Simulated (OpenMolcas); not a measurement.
# SiO2 (silicon dioxide molecule), step by step

Aim: the energy (HF/STO-3G), then a single-point energy (FCI/STO-3G), then the vertical excitations of SiO2 (silicon dioxide molecule). 

The results are computed with OpenMolcas 26.06.

1 further run of the same task is left out (set aside as unsound or not needed).

### Step 1. Starting point

The species is SiO2 (3 atoms), meant as a singlet with charge 0. SMILES: `O=[Si]=O`. The shape is that of a PBE0-D4/def2-TZVP optimisation.

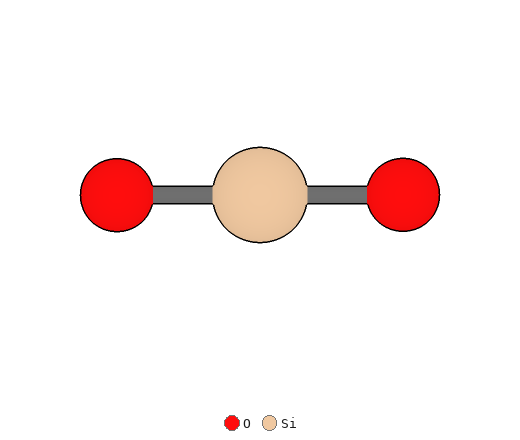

Viewed from a chosen angle; oxygen red, silicon light orange.

### Step 2. A single-point energy at HF/STO-3G (run 1)

Contents of step1.inp:

```
&GATEWAY
  BasLib=$CurrDir
  Coord
  3
  bohr
  O      1.31851861     2.32360724     0.98031432
  Si    -0.00001890     0.00000000     0.00000000
  O     -1.31851861    -2.32362614    -0.98031432
  Basis=STO-3G
  Group=NoSym

&SEWARD

&SCF
  PrOrbitals=1 1
```

The basis set STO-3G is read from a file made from the Basis Set Exchange's data (not shown).

On the command line:

```sh
$ export MOLCAS_MEM=1860
$ pymolcas step1.inp > step1.log
```

Output:

```text
--- Start Module: gateway ---
[...]
--- Stop Module: gateway /rc=_RC_ALL_IS_WELL_ ---
--- Start Module: seward ---
[...]
      Basis functions           19
--- Stop Module: seward /rc=_RC_ALL_IS_WELL_ ---
--- Start Module: scf ---
[...]
       Convergence after  11 Iterations
[...]
::    Total SCF energy                               -433.1364697023
[...]
      Total spin, S                                     0.0000000000
[...]
      Total electronic charge=   30.000000
      Total            charge=   -0.000000
[...]
      Dipole Moment (debye):
      Origin of the operator (angstrom)=   -0.0000   -0.0000    0.0000
                   X= -3.7730E-05               Y=  1.9946E-05               Z=  3.5521E-07           Total=  4.2680E-05
      Quadrupole Moment (debye*angstrom):
[...]
--- Stop Module: scf /rc=_RC_ALL_IS_WELL_ ---
[...]
```

It took 1.6 s on 1 thread of Intel Xeon Platinum 8488C (Sapphire Rapids), shared host; peak memory 0.37 GiB.

### Step 3. The energy at FCI/STO-3G (run 2)

Contents of step2.input:

```
>>> EXPORT MOLCAS_PRINT=2
&GATEWAY
BasLib
$CurrDir
Coord
3
bohr
O      1.31851861     2.32360724     0.98031432
Si    -0.00001890     0.00000000     0.00000000
O     -1.31851861    -2.32362614    -0.98031432
Basis
STO-3G
Group
NoSym
&SEWARD
&RASSCF
FileOrb
$CurrDir/step1.ScfOrb
Spin
1
Nactel
16 0 0
Inactive
7
Ras2
12
CIRoot
3 3 1
OrbListing
Nothing
CIOnly
```

The basis set STO-3G is read from a file made from the Basis Set Exchange's data (not shown).

On the command line:

```sh
$ export MOLCAS_MEM=1860
$ pymolcas step2.input > step2.log
```

Output:

```text
--- Start Module: gateway ---
[...]
--- Stop Module: gateway /rc=_RC_ALL_IS_WELL_ ---
--- Start Module: seward ---
[...]
      Basis functions           19
--- Stop Module: seward /rc=_RC_ALL_IS_WELL_ ---
--- Start Module: rasscf ---
[...]
      Number of active orbitals                 12
[...]
      Spin quantum number                      0.0
[...]
      Active orbitals                           12
[...]
      Number of CSFs                         70785
[...]
      Number of root(s) required                 3
[...]
      printout of CI-coefficients larger than  0.05 for root  1
      energy=    -433.363115
      conf/sym  111111111111     Coeff  Weight
             1  222222220000  -0.89419 0.79958
             4  222222202000   0.09364 0.00877
            10  222222udud00  -0.09043 0.00818
            12  222222uudd00  -0.12686 0.01609
            17  222222020200   0.09364 0.00877
           127  22222u2du0d0  -0.07785 0.00606
[...]
      Natural orbitals and occupation numbers for root  1
      sym 1:   1.996557   1.997255   1.957970   1.955581   1.955581   1.916010   1.918605   1.918605   0.126221   0.126221
               0.115185   0.016210
      Natural orbitals and occupation numbers for root  2
      sym 1:   1.996824   1.997379   1.973514   1.956946   1.836444   1.960367   1.940217   1.043344   0.136787   0.112458
               1.023063   0.022656
      Natural orbitals and occupation numbers for root  3
      sym 1:   1.996824   1.997379   1.973514   1.836445   1.956945   1.960367   1.043344   1.940217   0.112458   0.136787
               1.023063   0.022656
[...]
::    RASSCF root number  1 Total energy:   -433.36311452
::    RASSCF root number  2 Total energy:   -433.20493081
::    RASSCF root number  3 Total energy:   -433.20493081
[...]
      Total electronic charge=   30.000000
      Total            charge=   -0.000000
[...]
      Dipole Moment (debye):
      Origin of the operator (angstrom)=   -0.0000   -0.0000    0.0000
                   X=  1.0268E-04               Y= -5.7064E-05               Z= -1.8458E-06           Total=  1.1748E-04
      Quadrupole Moment (debye*angstrom):
[...]
--- Stop Module: rasscf /rc=_RC_ALL_IS_WELL_ ---
[...]
```

Run time: 39 s. Hardware: 1 thread of Intel Xeon Platinum 8488C (Sapphire Rapids), shared host; peak memory 0.37 GiB.

The roots found:

| excited state | energy (eV) |
| --- | --- |
| 1 | 4.304 |
| 2 | 4.304 |

### Step 4. The vertical excitations at FCI/STO-3G (run 3)

Contents of step3.inp:

```
&GATEWAY
 BASLIB=$CurrDir
 COORD
 3
 bohr
 O      1.31851861     2.32360724     0.98031432
 Si    -0.00001890     0.00000000     0.00000000
 O     -1.31851861    -2.32362614    -0.98031432
 BASIS=STO-3G
 GROUP=NoSym

&SEWARD

&RASSCF
 FILEORB=$CurrDir/step1.ScfOrb
 SPIN=1
 NACTEL=16 0 0
 INACTIVE=7
 RAS2=12
 CIROOT=4 4 1
 ORBLISTING=Nothing
 CIONLY

&RASSI
 NROFJOBIPHS=1 all
```

The basis set STO-3G is read from a file made from the Basis Set Exchange's data (not shown).

On the command line:

```sh
$ export MOLCAS_MEM=1860
$ pymolcas step3.inp > step3.log
```

Output:

```text
--- Start Module: gateway ---
[...]
--- Stop Module: gateway /rc=_RC_ALL_IS_WELL_ ---
[...]
      Basis functions           19
[...]
--- Start Module: rasscf ---
[...]
      Number of active orbitals                 12
[...]
      Spin quantum number                      0.0
[...]
      Active orbitals                           12
[...]
      Number of CSFs                         70785
[...]
      Number of root(s) required                 4
[...]
      printout of CI-coefficients larger than  0.05 for root  1
      energy=    -433.363115
      conf/sym  111111111111     Coeff  Weight
             1  222222220000  -0.89419 0.79958
             4  222222202000   0.09364 0.00877
            10  222222udud00  -0.09043 0.00818
            12  222222uudd00  -0.12686 0.01609
            17  222222020200   0.09364 0.00877
           127  22222u2du0d0  -0.07785 0.00606
[...]
      Natural orbitals and occupation numbers for root  1
      sym 1:   1.996557   1.997255   1.957970   1.955581   1.955581   1.916010   1.918605   1.918605   0.126221   0.126221
               0.115185   0.016210
      Natural orbitals and occupation numbers for root  2
      sym 1:   1.996824   1.997379   1.973514   1.836445   1.956945   1.960367   1.043344   1.940217   0.112458   0.136787
               1.023063   0.022656
      Natural orbitals and occupation numbers for root  3
      sym 1:   1.996824   1.997379   1.973514   1.956945   1.836445   1.960367   1.940217   1.043344   0.136787   0.112458
               1.023063   0.022656
      Natural orbitals and occupation numbers for root  4
      sym 1:   1.997381   1.997698   1.945095   1.898360   1.898360   1.934824   1.505797   1.505796   0.585753   0.585754
               0.129822   0.015362
[...]
::    RASSCF root number  1 Total energy:   -433.36311452
::    RASSCF root number  2 Total energy:   -433.20493081
[...]
      Total electronic charge=   30.000000
      Total            charge=   -0.000000
[...]
      Dipole Moment (debye):
      Origin of the operator (angstrom)=   -0.0000   -0.0000    0.0000
                   X= -7.6220E-05               Y=  4.7020E-05               Z=  2.9391E-06           Total=  8.9604E-05
      Quadrupole Moment (debye*angstrom):
[...]
--- Stop Module: rasscf /rc=_RC_ALL_IS_WELL_ ---
[...]
--- Start Module: rassi ---
[...]
::    RASSI State    1     Total energy:    -433.36311451662215
::    RASSI State    2     Total energy:    -433.20493081186953
::    RASSI State    3     Total energy:    -433.20493081186953
::    RASSI State    4     Total energy:    -433.15960446065793
[...]
  SPIN-FREE ENERGIES:
  (Shifted by EMIN (a.u.) =       -433.3631145166)
 SF State       Relative EMIN(au)   Rel lowest level(eV)    D:o, cm**(-1)
     1             0.0000000000        0.0000000000              0.0000
     2             0.1581837048        4.3043978878          34717.3103
     3             0.1581837048        4.3043978878          34717.3103
     4             0.2035100560        5.5377907378          44665.2945
[...]
--- Stop Module: rassi /rc=_RC_ALL_IS_WELL_ ---
[...]
```

Run time: 6.6 min. Hardware: 1 thread of Intel Xeon Platinum 8488C (Sapphire Rapids), shared host; peak memory 0.37 GiB.

The roots found:

| excited state | energy (eV) | strength |
| --- | --- | --- |
| 1 | 4.304 | 0.0000 |
| 2 | 4.304 | 0.0000 |
| 3 | 5.538 | 0.0000 |

### Step 5. What came out

```
                                                            quantity          value
                                      run 1, HF/STO-3G: total energy  -433.13647 Eh
                                     run 1, HF/STO-3G: dipole moment         0.00 D
                                       run 1, HF/STO-3G: HOMO energy       -7.80 eV
                                       run 1, HF/STO-3G: LUMO energy        8.03 eV
                                     run 1, HF/STO-3G: HOMO–LUMO gap       15.84 eV
                                     run 2, FCI/STO-3G: total energy  -433.36311 Eh
                       run 2, FCI/STO-3G: dipole moment (CI density)         0.00 D
run 2, FCI/STO-3G: lowest excitation energy within this active space        4.30 eV
```

What this shows: Excitation energies in a minimal basis are rough. Mulliken charges (run 2, FCI/STO-3G) run from -0.34 on O1 to +0.69 on Si2.
